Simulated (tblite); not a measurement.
# Geometry relaxation, with input and output: C6H7GeN (part 1 of 3)

- system: C6H7GeN
- method: GFN2-xTB geometry optimisation, gas phase (tblite 0.8.0)

It belongs to a series of runs on one base structure; here: H on Ge replaced by N-pyrrolyl.

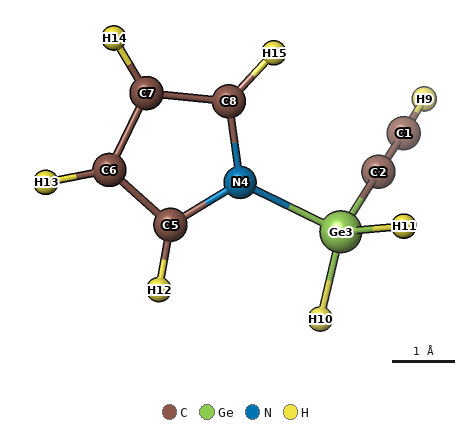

*The input geometry (ball-and-stick view, seen at a tilt; atoms are numbered from 1 in the order of the input). Sticks mark near contacts.*

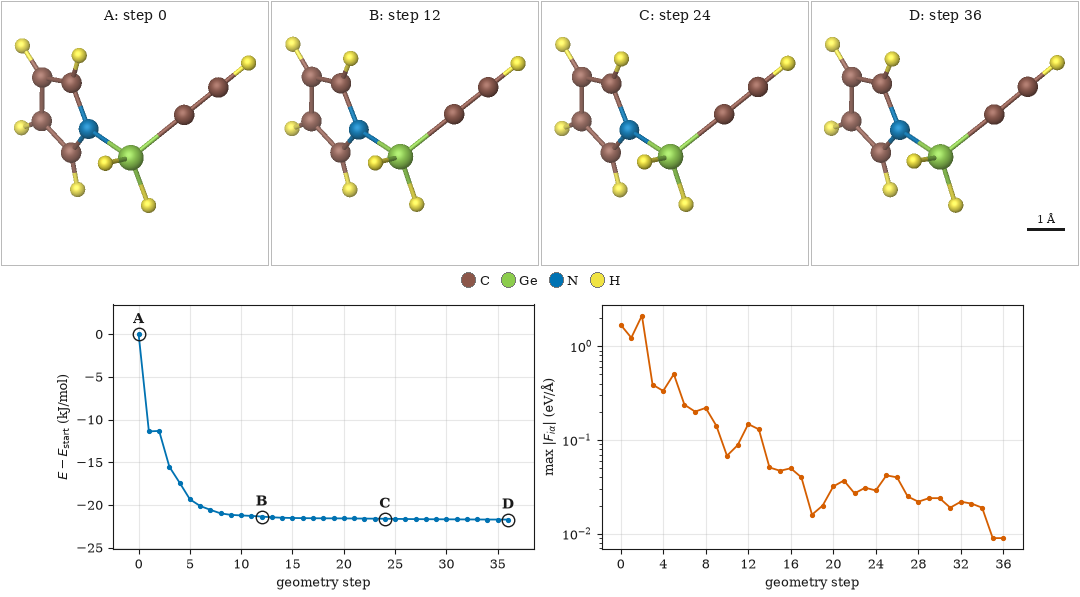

*Frames of the relaxation (ball-and-stick view, seen at a tilt) above the curves, on which the letters mark them (steps are counted from 0).*

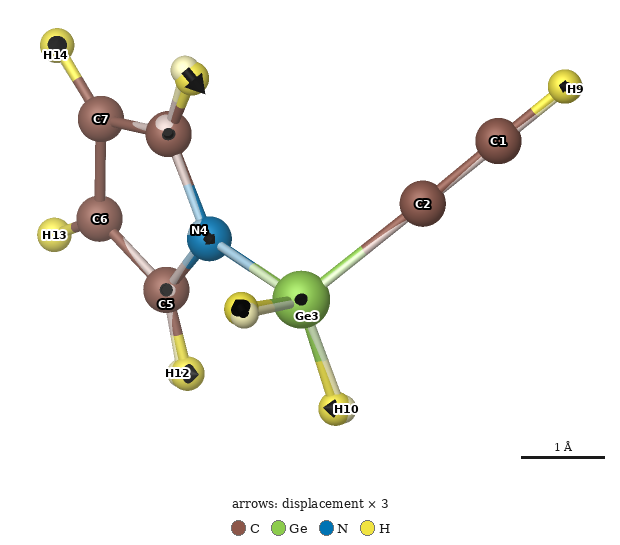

*Start (faint) and end (solid) with the displacements as black arrows, magnified 3 times (ball-and-stick view, seen at a tilt). The two geometries are laid on each other by the best rigid fit.*

The energy falls by 21.7 kJ/mol in 36 geometry steps. Largest force component: 1.7 eV/Å at the start, 0.009 eV/Å at the end. The largest move after the best rigid fit is that of H15, 0.13 Å. By element the largest moves are H 0.13 Å, N 0.05 Å, C 0.05 Å, Ge 0.04 Å. Among the contacts that change: Ge3–N4 1.901 → 1.837 Å, Ge3–H10 1.527 → 1.497 Å, N4–C5 1.344 → 1.369 Å, C5–C6 1.388 → 1.362 Å. Among the angles that change: N4–C5–H12 129.5° → 120.4°, C6–C5–H12 122.1° → 130.3°, N4–C8–H15 127.6° → 120.4°. (Atoms are counted from 1 in the order of the input.)

The input and output of the run follow.

### The input
```
{"job": {"kind": "relax", "xc": "GFN2-xTB", "basis": "xTB"}, "charge": 0, "multiplicity": 1}
C      3.177200    -1.532700    -1.042500
C      2.234500    -1.390900    -0.292000
Ge     0.784500    -1.164000     0.903500
N     -0.388100     0.084900     0.080200
C     -1.705200    -0.126400    -0.081800
C     -2.251500     0.981200    -0.714800
C     -1.193600     1.867100    -0.906600
C     -0.026700     1.302900    -0.397900
H      3.992700    -1.659700    -1.732700
H      0.014500    -2.478300     1.004300
H      1.299200    -0.624800     2.238100
H     -2.300000    -0.985300     0.186500
H     -3.282300     1.161500    -0.996900
H     -1.318300     2.827700    -1.377500
H      0.958700     1.744800    -0.397500
```

The first line tells a small driver script what to run in tblite; the rest is the geometry in Å.

Launch command:
```bash
OMP_NUM_THREADS=1 python <driver script> task.json out
```

### Log
```
step      E/eV     max force
  0    -576.02774    2.336
  1    -576.14573    1.645
  2    -576.14516    2.716
  3    -576.18877    0.473
  4    -576.20806    0.449
  5    -576.22815    0.676
  6    -576.23626    0.251
  7    -576.24094    0.206
  8    -576.24521    0.299
  9    -576.24702    0.178
 10    -576.24771    0.072
 11    -576.24826    0.100
 12    -576.24907    0.178
 13    -576.24995    0.162
 14    -576.25052    0.064
 15    -576.25080    0.059
 16    -576.25098    0.065
 17    -576.25111    0.051
 18    -576.25119    0.021
 19    -576.25124    0.026
 20    -576.25131    0.043
 21    -576.25140    0.047
 22    -576.25151    0.033
 23    -576.25162    0.034
 24    -576.25173    0.038
 25    -576.25188    0.058
 26    -576.25205    0.054
 27    -576.25219    0.028
 28    -576.25229    0.024
 29    -576.25235    0.029
 30    -576.25241    0.029
 31    -576.25249    0.027
 32    -576.25257    0.023
 33    -576.25263    0.026
 34    -576.25268    0.021
 35    -576.25270    0.010
 36    -576.25271    0.009
```

### Trajectory as extended XYZ (Å, eV, eV/Å), 37 frames, from step=0 to step=36
```
15
Properties=species:S:1:pos:R:3:forces:R:3 step=0 energy=-576.02774
C     3.1772   -1.5327   -1.0425   -0.2610   0.0420   0.1070
C     2.2345   -1.3909   -0.2920    0.9640  -0.1090  -0.6490
Ge    0.7845   -1.1640    0.9035   -0.4620   0.2160  -0.1180
N    -0.3881    0.0849    0.0802    1.6160  -1.3170   1.0550
C    -1.7052   -0.1264   -0.0818   -1.6950   0.9520  -0.8580
C    -2.2515    0.9812   -0.7148    0.1230  -0.5910   0.3810
C    -1.1936    1.8671   -0.9066    0.7760   0.5230  -0.0350
C    -0.0267    1.3029   -0.3979   -1.6170   0.8130  -0.7670
H     3.9927   -1.6597   -1.7327   -0.5910   0.0910   0.5270
H     0.0145   -2.4783    1.0043    0.1340   0.3740   0.0590
H     1.2992   -0.6248    2.2381   -0.1610  -0.1190  -0.2920
H    -2.3000   -0.9853    0.1865    0.6640  -0.1850   0.2260
H    -3.2823    1.1615   -0.9969    0.3600  -0.2070   0.1320
H    -1.3183    2.8277   -1.3775    0.2810   0.0000   0.0560
H     0.9587    1.7448   -0.3975   -0.1310  -0.4830   0.1750
15
Properties=species:S:1:pos:R:3:forces:R:3 step=1 energy=-576.14573
C     3.1734   -1.5321   -1.0409    1.2330  -0.1820  -1.0740
C     2.2483   -1.3924   -0.3012   -0.9880   0.1820   0.9080
Ge    0.7779   -1.1609    0.9018    0.0100   0.0480  -0.2240
N    -0.3650    0.0661    0.0952   -0.3780  -0.0630   0.0520
C    -1.7294   -0.1128   -0.0941    0.3240  -0.2210   0.1140
C    -2.2497    0.9727   -0.7094   -0.1630   0.4660  -0.1880
C    -1.1826    1.8746   -0.9071   -0.2900   0.3140  -0.1710
C    -0.0498    1.3145   -0.4089    0.1330  -0.1990   0.0810
H     3.9843   -1.6584   -1.7252   -0.3850   0.0590   0.3530
H     0.0164   -2.4730    1.0052    0.0910   0.3270   0.0530
H     1.2969   -0.6265    2.2340   -0.1500  -0.1070  -0.2590
H    -2.2906   -0.9879    0.1898    0.4710  -0.1350   0.1650
H    -3.2772    1.1585   -0.9950    0.2920  -0.1800   0.1100
H    -1.3143    2.8277   -1.3767    0.2550   0.1660  -0.0250
H     0.9568    1.7379   -0.3950   -0.4560  -0.4750   0.1050
15
Properties=species:S:1:pos:R:3:forces:R:3 step=2 energy=-576.14516
C     3.1879   -1.5342   -1.0540   -2.1220   0.3310   1.6620
C     2.2396   -1.3906   -0.2923    1.7020  -0.2270  -1.2740
Ge    0.7763   -1.1594    0.8985   -0.0330   0.0280  -0.0670
N    -0.3636    0.0603    0.0999   -0.6380   0.3510  -0.2180
C    -1.7318   -0.1119   -0.0959    0.4670  -0.1620   0.1360
C    -2.2513    0.9763   -0.7103    0.1260   0.3250  -0.0790
C    -1.1832    1.8805   -0.9094   -0.2910  -0.0050  -0.0280
C    -0.0543    1.3151   -0.4108    0.1380  -0.4140   0.1970
H     3.9772   -1.6573   -1.7187    0.4120  -0.0660  -0.3220
H     0.0180   -2.4675    1.0060    0.0610   0.2760   0.0490
H     1.2944   -0.6283    2.2296   -0.1410  -0.0920  -0.2380
H    -2.2821   -0.9903    0.1927    0.3770  -0.1460   0.1500
H    -3.2722    1.1554   -0.9931    0.0400  -0.1180   0.0350
H    -1.3100    2.8298   -1.3768    0.2240   0.3040  -0.0940
H     0.9506    1.7301   -0.3930   -0.3220  -0.3850   0.0910
15
Properties=species:S:1:pos:R:3:forces:R:3 step=3 energy=-576.18877
C     3.1794   -1.5328   -1.0479   -0.3900   0.0670   0.2590
C     2.2461   -1.3912   -0.2963    0.2250   0.0000  -0.1000
Ge    0.7762   -1.1591    0.8969    0.0180   0.0620  -0.1550
N    -0.3708    0.0630    0.0983   -0.1950   0.1720  -0.0620
C    -1.7261   -0.1146   -0.0940   -0.0120   0.1800  -0.1100
C    -2.2513    0.9814   -0.7120    0.2720  -0.0720   0.1260
C    -1.1872    1.8820   -0.9105    0.0530  -0.0760   0.0740
C    -0.0520    1.3107   -0.4086   -0.3450  -0.1950   0.0030
H     3.9783   -1.6575   -1.7193    0.0760  -0.0130  -0.0380
H     0.0189   -2.4638    1.0067    0.0410   0.2340   0.0470
H     1.2927   -0.6295    2.2266   -0.1310  -0.0750  -0.2160
H    -2.2771   -0.9920    0.1946    0.3640  -0.1510   0.1490
H    -3.2704    1.1537   -0.9923   -0.0660  -0.0910   0.0040
H    -1.3071    2.8329   -1.3777    0.2160   0.2800  -0.0840
H     0.9458    1.7249   -0.3919   -0.1260  -0.3220   0.1030
15
Properties=species:S:1:pos:R:3:forces:R:3 step=4 energy=-576.20806
C     3.1750   -1.5319   -1.0460    0.2440  -0.0290  -0.2490
C     2.2488   -1.3907   -0.2960   -0.3130   0.0850   0.3100
Ge    0.7761   -1.1574    0.8924    0.0040   0.1040  -0.1660
N    -0.3765    0.0653    0.0980    0.0180   0.0020   0.0300
C    -1.7250   -0.1121   -0.0959   -0.1490  -0.0880   0.0060
C    -2.2469    0.9830   -0.7106   -0.1280  -0.0180   0.0050
C    -1.1878    1.8829   -0.9103    0.0440   0.1750  -0.0510
C    -0.0588    1.3059   -0.4084   -0.0740  -0.0140  -0.0090
H     3.9777   -1.6575   -1.7181   -0.0160   0.0000   0.0380
H     0.0204   -2.4567    1.0080    0.0070   0.1710   0.0380
H     1.2889   -0.6318    2.2203   -0.1110  -0.0470  -0.1730
H    -2.2662   -0.9961    0.1989    0.3340  -0.0710   0.1040
H    -3.2695    1.1505   -0.9914    0.0060  -0.0870   0.0200
H    -1.3009    2.8396   -1.3795    0.2120   0.1000   0.0010
H     0.9400    1.7149   -0.3890   -0.0770  -0.2830   0.0960
15
Properties=species:S:1:pos:R:3:forces:R:3 step=5 energy=-576.22815
C     3.1703   -1.5307   -1.0458    0.5040  -0.0670  -0.4450
C     2.2505   -1.3888   -0.2924   -0.4990   0.1170   0.4140
Ge    0.7750   -1.1525    0.8828   -0.0160   0.1240  -0.1150
N    -0.3833    0.0662    0.0996    0.0890  -0.0510   0.0140
C    -1.7266   -0.1123   -0.0976   -0.1570   0.0200  -0.0110
C    -2.2463    0.9871   -0.7100   -0.0810  -0.0990   0.0240
C    -1.1890    1.8908   -0.9125    0.0260  -0.0200   0.0240
C    -0.0680    1.2996   -0.4084   -0.0250   0.1550  -0.0500
H     3.9760   -1.6573   -1.7151   -0.0320   0.0010   0.0480
H     0.0230   -2.4423    1.0107   -0.0570   0.0530   0.0220
H     1.2811   -0.6363    2.2074   -0.0690   0.0120  -0.0820
H    -2.2426   -1.0032    0.2072    0.1420  -0.1150   0.0840
H    -3.2659    1.1436   -0.9890   -0.1640  -0.0250  -0.0340
H    -1.2872    2.8505   -1.3816    0.1660   0.0270   0.0280
H     0.9286    1.6937   -0.3828    0.1740  -0.1320   0.0800
15
Properties=species:S:1:pos:R:3:forces:R:3 step=6 energy=-576.23626
C     3.1694   -1.5302   -1.0476    0.1650  -0.0120  -0.1560
C     2.2493   -1.3868   -0.2887   -0.1230   0.0610   0.0780
Ge    0.7738   -1.1481    0.8764   -0.0590   0.0970  -0.0480
N    -0.3863    0.0663    0.1003    0.0620   0.0020  -0.0370
C    -1.7291   -0.1115   -0.0987   -0.0710  -0.0730   0.0590
C    -2.2462    0.9879   -0.7093   -0.2100  -0.0520  -0.0340
C    -1.1898    1.8934   -0.9129   -0.0100   0.0290  -0.0130
C    -0.0731    1.2987   -0.4090    0.0970   0.1150   0.0010
H     3.9758   -1.6574   -1.7138   -0.0010  -0.0050   0.0190
H     0.0234   -2.4340    1.0125   -0.0820   0.0060   0.0100
H     1.2759   -0.6383    2.1994   -0.0430   0.0490  -0.0240
H    -2.2285   -1.0092    0.2131    0.0540  -0.0850   0.0510
H    -3.2673    1.1397   -0.9885   -0.1440  -0.0070  -0.0330
H    -1.2774    2.8568   -1.3824    0.1270  -0.0700   0.0680
H     0.9258    1.6807   -0.3783    0.2380  -0.0530   0.0590
15
Properties=species:S:1:pos:R:3:forces:R:3 step=7 energy=-576.24094
C     3.1692   -1.5297   -1.0492   -0.0560   0.0240   0.0340
C     2.2488   -1.3850   -0.2872    0.0930   0.0270  -0.1170
Ge    0.7720   -1.1440    0.8722   -0.0630   0.0440  -0.0100
N    -0.3873    0.0670    0.0996   -0.0110   0.0360  -0.0670
C    -1.7313   -0.1122   -0.0983    0.0000  -0.0160   0.0410
C    -2.2496    0.9874   -0.7094   -0.0890  -0.0210  -0.0220
C    -1.1904    1.8951   -0.9132   -0.0560  -0.0670   0.0210
C    -0.0744    1.2997   -0.4092    0.1160   0.0740   0.0170
H     3.9761   -1.6576   -1.7131    0.0270  -0.0100  -0.0060
H     0.0221   -2.4293    1.0137   -0.0840  -0.0010   0.0010
H     1.2723   -0.6385    2.1946   -0.0280   0.0700   0.0080
H    -2.2199   -1.0141    0.2172    0.0050  -0.0760   0.0370
H    -3.2707    1.1374   -0.9888   -0.1420   0.0030  -0.0350
H    -1.2698    2.8592   -1.3817    0.0850  -0.0650   0.0580
H     0.9286    1.6727   -0.3748    0.2010  -0.0220   0.0380
15
Properties=species:S:1:pos:R:3:forces:R:3 step=8 energy=-576.24521
C     3.1693   -1.5289   -1.0510   -0.1870   0.0450   0.1500
C     2.2488   -1.3825   -0.2873    0.2020   0.0080  -0.2200
Ge    0.7692   -1.1394    0.8681   -0.0420  -0.0220   0.0170
N    -0.3884    0.0686    0.0974   -0.0440   0.0510  -0.0630
C    -1.7336   -0.1128   -0.0972    0.0500   0.0010   0.0230
C    -2.2541    0.9860   -0.7097   -0.0360   0.0140  -0.0190
C    -1.1921    1.8945   -0.9127   -0.0190  -0.0710   0.0310
C    -0.0730    1.3024   -0.4090    0.0550  -0.0100   0.0260
H     3.9770   -1.6580   -1.7126    0.0440  -0.0130  -0.0220
H     0.0190   -2.4253    1.0147   -0.0740   0.0100  -0.0090
H     1.2684   -0.6371    2.1906   -0.0180   0.0830   0.0270
H    -2.2122   -1.0201    0.2217   -0.0120  -0.0260   0.0120
H    -3.2775    1.1356   -0.9901   -0.0520  -0.0010  -0.0120
H    -1.2612    2.8600   -1.3797    0.0300  -0.0650   0.0480
H     0.9358    1.6652   -0.3708    0.1030  -0.0020   0.0120
15
Properties=species:S:1:pos:R:3:forces:R:3 step=9 energy=-576.24702
C     3.1693   -1.5283   -1.0518   -0.1080   0.0320   0.0860
C     2.2493   -1.3807   -0.2890    0.1050   0.0190  -0.1420
Ge    0.7674   -1.1377    0.8666   -0.0100  -0.0410   0.0160
N    -0.3890    0.0701    0.0952   -0.0290   0.0030  -0.0200
C    -1.7342   -0.1132   -0.0962    0.0280   0.0260  -0.0100
C    -2.2573    0.9850   -0.7101    0.0400   0.0110   0.0060
C    -1.1927    1.8928   -0.9118   -0.0180  -0.0470   0.0220
C    -0.0712    1.3040   -0.4086    0.0400  -0.0380   0.0210
H     3.9780   -1.6584   -1.7126    0.0320  -0.0100  -0.0140
H     0.0159   -2.4237    1.0149   -0.0630   0.0200  -0.0130
H     1.2665   -0.6346    2.1897   -0.0190   0.0790   0.0190
H    -2.2095   -1.0231    0.2237   -0.0020   0.0070  -0.0010
H    -3.2818    1.1349   -0.9910   -0.0010  -0.0050   0.0010
H    -1.2569    2.8586   -1.3778    0.0020  -0.0450   0.0330
H     0.9419    1.6624   -0.3688    0.0010  -0.0120  -0.0020
```

The GFN2-xTB geometry optimisation behind this (15 atoms in its input) took 0.19 s of wall time on one thread of Arm Neoverse V2, with a peak memory of 0.18 GiB. The host was shared with other jobs.
